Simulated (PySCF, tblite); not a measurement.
**C5H11AsO: geometry, infrared bands and NMR shifts**

What infrared bands and NMR shifts should C5H11AsO (`[AsH2]C1CCOCC1`) show?

The runs use tblite 0.8.0 and PySCF 2.14.0, with density-fitted response routines of our own; the level of theory stands in each step. All values are computed, except where a source is named. Atoms count from 0, in the outputs and in this text.

## Step 1: The starting structure

18 atoms, charge 0, multiplicity 1; geometry from: force field or distance geometry start.

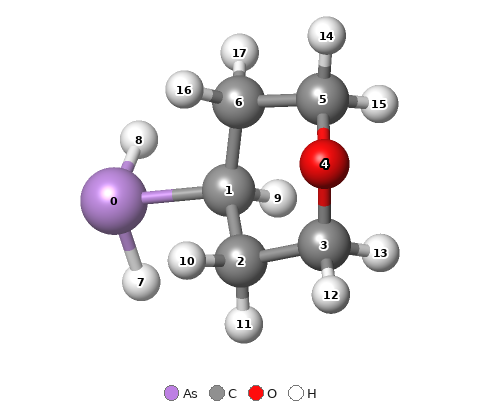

As it starts; arsenic purple, carbon grey, oxygen red, hydrogen white, atoms numbered.

## Step 2: Geometry optimisation with GFN2-xTB

What the job is given:

```
{"job": {"kind": "relax", "xc": "GFN2-xTB", "basis": "xTB"}, "charge": 0, "multiplicity": 1}
As     2.657400    -0.499700    -0.180100
C      0.759100    -0.089500     0.249200
C     -0.119100    -1.288300    -0.101700
C     -1.604900    -0.892000     0.050100
O     -1.926700     0.220900    -0.735900
C     -1.209900     1.357400    -0.302200
C      0.304500     1.161900    -0.496500
H      2.786500    -1.489500     1.022500
H      3.175000     0.706400     0.669700
H      0.690800     0.090800     1.358300
H      0.051500    -1.588200    -1.161500
H      0.103700    -2.150500     0.556400
H     -2.235900    -1.754200    -0.258600
H     -1.841100    -0.711200     1.127200
H     -1.528500     2.242800    -0.899700
H     -1.440900     1.592800     0.776900
H      0.521800     1.053600    -1.574900
H      0.848200     2.043000    -0.111100
```

Started as:

```bash
$ OMP_NUM_THREADS=1 python probes_run.py task.json out
```

This one command runs all jobs of the session in turn.

Standard output:

```text
step      E/eV     max force
  0    -618.72842    0.992
  1    -618.80050    0.533
  2    -618.83863    0.327
  3    -618.85039    0.255
  4    -618.85975    0.288
  5    -618.86655    0.232
  6    -618.87228    0.167
  7    -618.87452    0.093
  8    -618.87565    0.096
  9    -618.87660    0.092
 10    -618.87750    0.064
 11    -618.87821    0.048
 12    -618.87884    0.067
 13    -618.87954    0.075
 14    -618.88021    0.073
 15    -618.88071    0.055
 16    -618.88102    0.036
 17    -618.88127    0.048
 18    -618.88151    0.045
 19    -618.88174    0.054
 20    -618.88194    0.051
 21    -618.88211    0.036
 22    -618.88227    0.028
 23    -618.88241    0.025
 24    -618.88255    0.035
 25    -618.88270    0.040
 26    -618.88288    0.034
 27    -618.88303    0.030
 28    -618.88314    0.025
 29    -618.88322    0.028
 30    -618.88330    0.029
 31    -618.88339    0.029
 32    -618.88350    0.031
 33    -618.88361    0.035
 34    -618.88371    0.025
 35    -618.88379    0.022
 36    -618.88387    0.023
 37    -618.88396    0.034
 38    -618.88407    0.036
 39    -618.88415    0.021
 40    -618.88418    0.010
```

Step by step: (not every step is listed)

```
step  energy from step 0 (eV)  largest force (eV/Å)
   0                   0.0000                0.9922
   1                  -0.0721                0.5334
   2                  -0.1102                0.3275
   3                  -0.1220                0.2548
   4                  -0.1313                0.2876
   5                  -0.1381                0.2322
   6                  -0.1439                0.1669
   7                  -0.1461                0.0929
   8                  -0.1472                0.0956
  10                  -0.1491                0.0643
  12                  -0.1504                0.0670
  14                  -0.1518                0.0727
  16                  -0.1526                0.0362
  18                  -0.1531                0.0450
  20                  -0.1535                0.0515
  22                  -0.1538                0.0282
  24                  -0.1541                0.0354
  26                  -0.1545                0.0342
  28                  -0.1547                0.0247
  30                  -0.1549                0.0291
  32                  -0.1551                0.0313
  34                  -0.1553                0.0247
  35                  -0.1554                0.0224
  36                  -0.1554                0.0231
  37                  -0.1555                0.0336
  38                  -0.1556                0.0362
  39                  -0.1557                0.0215
  40                  -0.1558                0.0097
```

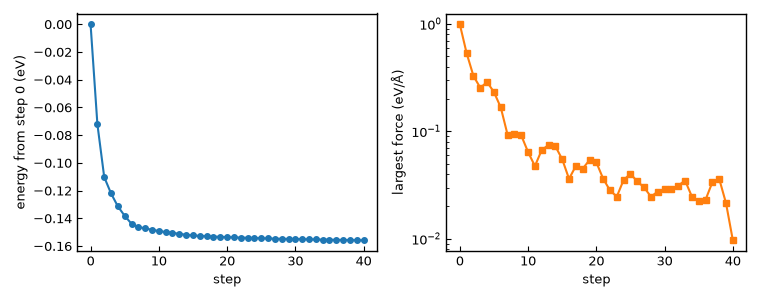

Energy and force, step by step.

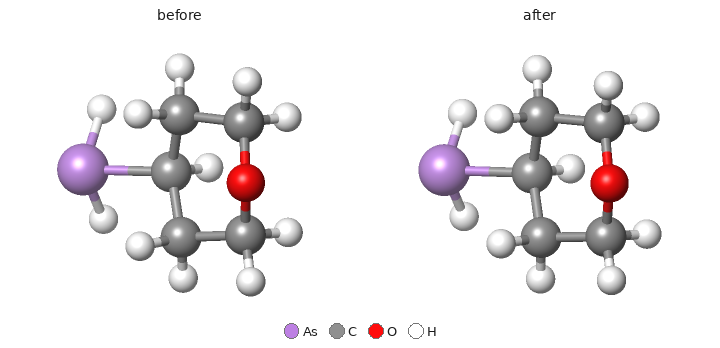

The geometry before (left) and after (right).

Close pairs (by a distance rule), those that changed most:

```
  bond  before (Å)  after (Å)  change (Å)
As0–H8       1.564      1.504      -0.059
As0–H7       1.563      1.504      -0.059
 C1–H9       1.126      1.097      -0.029
C5–H15       1.128      1.103      -0.025
C5–H14       1.115      1.093      -0.022
C3–H12       1.112      1.093      -0.020
C2–H10       1.115      1.095      -0.019
 C2–C3       1.545      1.529      -0.016
```

The next job starts from the end point, and lists it.

## Step 3: Vibrational analysis with GFN2-xTB

What the job is given:

```
{"job": {"kind": "ir", "xc": "GFN2-xTB", "basis": "xTB"}, "charge": 0, "multiplicity": 1}
As     2.679440    -0.493174    -0.122953
C      0.756769    -0.091263     0.266831
C     -0.127410    -1.270975    -0.127603
C     -1.598935    -0.905117     0.070164
O     -1.957988     0.240877    -0.666795
C     -1.197318     1.365400    -0.289537
C      0.298970     1.140187    -0.509503
H      2.824517    -1.417390     1.055088
H      3.187776     0.638856     0.727340
H      0.637488     0.099715     1.340609
H      0.037039    -1.513229    -1.182900
H      0.113679    -2.153805     0.471813
H     -2.254888    -1.702716    -0.286592
H     -1.793837    -0.735368     1.142477
H     -1.565837     2.190939    -0.902958
H     -1.380557     1.601121     0.772256
H      0.478644     0.984628    -1.578399
H      0.853689     2.027632    -0.190994
```

Standard output:

```text
mode    cm-1     km/mol
  1     118.9      2.56
  2     137.3      0.11
  3     172.4      0.31
  4     227.2      0.70
  5     243.5      4.98
  6     338.9     11.01
  7     416.4      0.67
  8     455.1      0.04
  9     544.4      0.32
 10     679.6     10.54
 11     723.9     26.47
 12     745.7     95.64
 13     834.1      0.03
 14     876.5      5.90
 15     936.8     13.44
 16     948.8      1.96
 17     991.3     10.95
 18    1005.6     21.80
 19    1011.6    133.45
 20    1051.6      6.34
 21    1090.2     12.08
 22    1110.7     43.20
 23    1126.7      0.48
 24    1155.5     12.51
 25    1185.0     26.93
 26    1209.1     15.02
 27    1236.8      1.87
 28    1274.9      1.17
 29    1279.8     19.22
 30    1325.0      0.35
 31    1330.8      6.97
 32    1337.2      1.12
 33    1349.5     31.29
 34    1458.0      0.56
 35    1466.7      0.65
 36    1467.0      0.33
 37    1472.5      0.24
 38    1909.6    897.39
 39    1918.1    534.96
 40    2835.8      8.55
 41    2838.6    111.80
 42    2886.7     51.93
 43    2935.2     14.76
 44    2940.3    101.51
 45    2947.8     33.00
 46    2948.8     40.58
 47    2971.8     28.74
 48    2973.8     65.35
```

The strongest bands and the atoms that carry them (share of the mass-weighted mode):

```
cm⁻¹  km/mol                         atoms
 746    95.6     C1 27 %, H7 25 %, H8 25 %
1012   133.4              H7 47 %, H8 47 %
1910   897.4              H7 51 %, H8 48 %
1918   535.0              H8 51 %, H7 48 %
2839   111.8            H15 55 %, H13 38 %
2887    51.9                       H9 92 %
2940   101.5  H16 40 %, H10 23 %, H17 17 %
2974    65.3            H14 58 %, H12 33 %
```

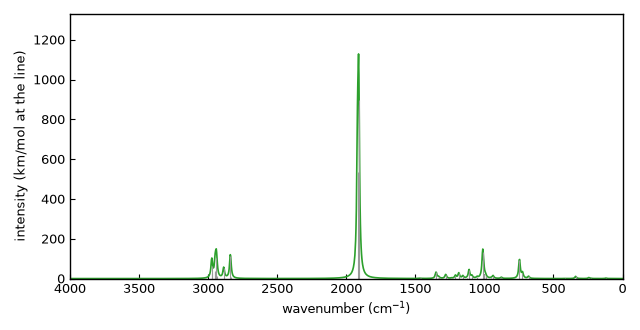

The infrared spectrum from these modes, unscaled. Lines are broadened to a width of 14 cm⁻¹ (Lorentzian).

## Step 4: Nuclear shieldings: PBE0/pcSseg-1

The job, as its differences from that of step 3:

```diff
@@ -1,2 +1,2 @@
-{"job": {"kind": "ir", "xc": "GFN2-xTB", "basis": "xTB"}, "charge": 0, "multiplicity": 1}
+{"job": {"kind": "nmr", "xc": "PBE0", "basis": "pcSseg-1"}, "charge": 0, "multiplicity": 1}
 As     2.679440    -0.493174    -0.122953
```

Method: GIAO PBE0/pcSseg-1 NMR shielding, non-relativistic, gas phase.

Standard output:

```text
coarse grid: 65608 points
cycle   1  E = -2507.2973525786  dE = -2.739e-02  |g| = 8.674e-01  |ddm| = 3.808e+00
cycle   2  E = -2507.2374385624  dE =  5.991e-02  |g| = 9.317e-01  |ddm| = 1.330e+00
cycle   3  E = -2507.3669913723  dE = -1.296e-01  |g| = 2.077e-01  |ddm| = 1.008e+00
cycle   4  E = -2507.3743491600  dE = -7.358e-03  |g| = 4.534e-02  |ddm| = 1.749e-01
cycle   5  E = -2507.3745768927  dE = -2.277e-04  |g| = 1.144e-02  |ddm| = 3.957e-02
cycle   6  E = -2507.3746027977  dE = -2.591e-05  |g| = 3.196e-03  |ddm| = 1.427e-02
cycle   7  E = -2507.3746050877  dE = -2.290e-06  |g| = 9.806e-04  |ddm| = 3.775e-03
final grid: 139416 points
cycle   8  E = -2507.3746636839  dE =  1.588e-07  |g| = 1.366e-03  |ddm| = 2.872e-03
cycle   9  E = -2507.3746631123  dE =  5.715e-07  |g| = 2.035e-03  |ddm| = 3.107e-03
cycle  10  E = -2507.3746641488  dE = -1.036e-06  |g| = 1.256e-04  |ddm| = 1.889e-03
cycle  11  E = -2507.3746641519  dE = -3.024e-09  |g| = 1.487e-05  |ddm| = 1.288e-04
cycle  12  E = -2507.3746641519  dE = -3.820e-11  |g| = 5.549e-06  |ddm| = 1.778e-05
converged SCF energy = -2507.3746641519

GIAO shielding tensors (ppm)
atom      isotropic    diamagn.    paramagn.     s11        s22        s33       span
  0 As    1692.321    2874.069   -1181.748   1519.152   1613.113   1944.697    425.544
  1 C      154.911     247.534     -92.623    138.509    158.929    167.296     28.786
  2 C      150.260     248.987     -98.727    139.049    150.682    161.050     22.001
  3 C      114.307     243.633    -129.326     91.469    101.469    149.984     58.515
  4 O      284.052     394.464    -110.411    226.439    294.709    331.008    104.569
  5 C      114.337     243.628    -129.290     91.497    101.474    150.040     58.543
  6 C      150.284     248.988     -98.704    139.073    150.701    161.079     22.007
  7 H       28.646      29.292      -0.645     21.185     24.725     40.030     18.845
  8 H       28.649      29.293      -0.644     21.187     24.728     40.032     18.844
  9 H       29.221      32.954      -3.733     23.750     30.239     33.673      9.924
 10 H       30.061      30.907      -0.846     25.781     30.014     34.387      8.606
 11 H       30.352      31.341      -0.990     25.214     29.909     35.933     10.719
 12 H       27.534      28.200      -0.665     22.833     26.646     33.124     10.291
 13 H       28.243      29.657      -1.415     23.201     28.006     33.521     10.319
 14 H       27.538      28.199      -0.662     22.838     26.648     33.127     10.289
 15 H       28.245      29.659      -1.413     23.205     28.007     33.523     10.318
 16 H       30.065      30.912      -0.848     25.786     30.020     34.388      8.602
 17 H       30.353      31.343      -0.990     25.212     29.913     35.935     10.723
```

It took 64 s on 1 thread of Arm Neoverse N1, shared host; peak memory 0.82 GiB.

The references, computed at this level on geometries of the same kind, shield at (ppm): 1H TMS 31.72, 13C TMS 186.9, 17O H2O 336.1, 75As AsH3 1989. Their shielding less the atom's gives the shift. The references are single molecules in the gas phase, so shifts against H2O, NH3, PH3, H3PO4 or CFCl3 are not on the usual liquid scales and can be off by tens of ppm. Shifts against hydride references such as AlH4− lie on their own scale. Atoms listed in one row are averaged.

```
   atoms                         environment  σ (ppm)  δ (ppm)
  C3, C5                 sp3 CH2 bonded to O    114.3     72.6
  C2, C6                   sp3 CH2 in a ring    150.3     36.7
      C1                 sp3 CH bonded to As    154.9     32.0
H12, H14  hydrogen on an sp3 CH2 bonded to O    27.54     4.18
H13, H15  hydrogen on an sp3 CH2 bonded to O    28.24     3.47
  H7, H8  hydrogen on an arsenic bonded to C    28.65     3.07
      H9  hydrogen on an sp3 CH bonded to As    29.22     2.50
H10, H16    hydrogen on an sp3 CH2 in a ring    30.06     1.65
H11, H17    hydrogen on an sp3 CH2 in a ring    30.35     1.36
     As0            arsenic bonded to C, 2 H     1692      296
      O4                        ether oxygen    284.1     52.0
```

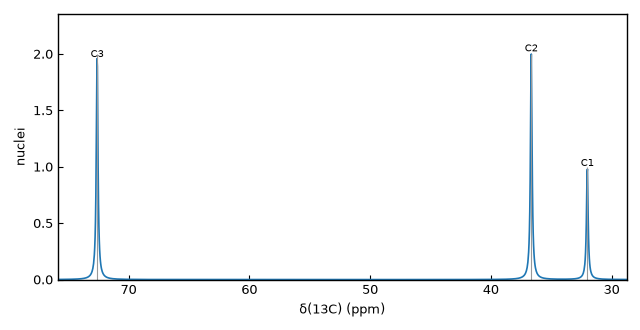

13C lines at the computed shifts, without couplings. Lines are broadened to a width of 0.16 ppm (Lorentzian).

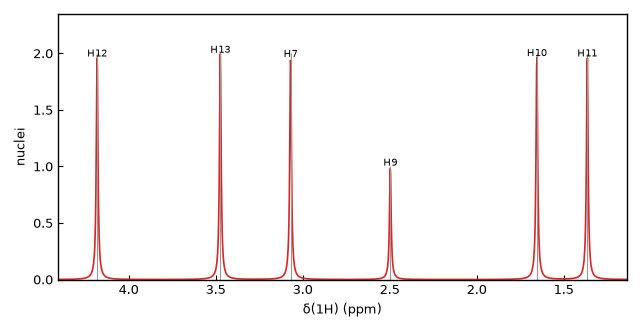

1H lines at the computed shifts, without couplings. Lines are broadened to a width of 0.01 ppm (Lorentzian).

Charges from the same density, by scheme (e):

```
 atoms  Mulliken    IAO  Hirshfeld  ESP fit
   As0      0.06   0.19       0.13    -0.22
    C1     -0.50  -0.26      -0.07    -0.04
C2, C6     -0.18  -0.28      -0.09    -0.01
C3, C5      0.09  -0.05       0.00    -0.07
    O4     -0.51  -0.40      -0.15    -0.32
```

Mulliken charges:

As0 0.06; C1 -0.50; C2 -0.18; C3 0.09; O4 -0.51; C5 0.09; C6 -0.18; H7 0.04; H8 0.04; H9 0.13; H10 0.13; H11 0.12; H12 0.12; H13 0.09; H14 0.12; H15 0.09; H16 0.13; H17 0.12

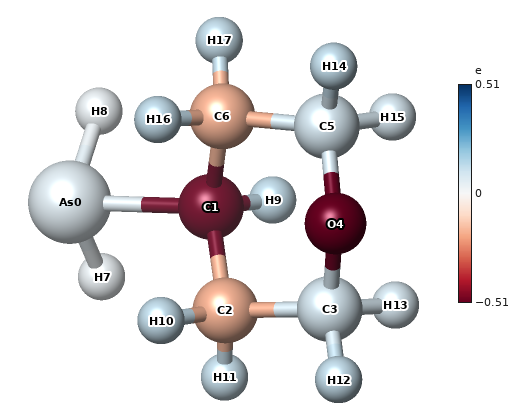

Mulliken charges, as colours on the atoms.

Mayer bond orders: As0–C1 0.99, C1–C2 0.98, C2–C3 1.03, C3–O4 0.94, O4–C5 0.94, C5–C6 1.03, C6–C1 0.98.

Ring of atoms C1, C2, C3, O4, C5, C6: NICS(0) -1.9, NICS(1) -1.9, NICS(1)zz 3.1 ppm (means of both faces).

## Step 5: Summary of results

| quantity | value |
| --- | --- |
| strongest single infrared mode (GFN2-xTB) | 1910 cm⁻¹, 897 km/mol |
| zero-point energy (GFN2-xTB) | 92.1 kcal/mol |
| 13C shifts against TMS (PBE0/pcSseg-1, means over atoms taken as alike) | 72.6, 36.7, 32.0 ppm |
| 1H shifts against TMS (PBE0/pcSseg-1, means over atoms taken as alike) | 4.18, 3.47, 3.07, 2.50, 1.65, 1.36 ppm |
| 75As shifts against AsH3 (PBE0/pcSseg-1) | 296 ppm |
| 17O shifts against H2O (PBE0/pcSseg-1) | 52.0 ppm |

What this shows: Relaxing lowered the energy by 0.156 eV in 40 steps; the close pair that moved most is As0–H8, from 1.564 to 1.504 Å. All 48 modes are real, so the xTB geometry is a minimum. The strongest single mode, at 1910 cm⁻¹, moves mainly H7 and H8. Unscaled tight-binding wavenumbers are off by several per cent, some by more. Its intensities can rank the bands wrongly. C3, C5 (mean) (sp3 CH2 bonded to O) lies farthest downfield among carbon, at 72.6 ppm; pulled downfield by the heteroatom. At PBE0/pcSseg-1: The largest span, 426 ppm, is at As0, where the paramagnetic term is -1182 ppm. Spin-orbit coupling is left out, which matters for shieldings and couplings at and beside the heavy atoms.
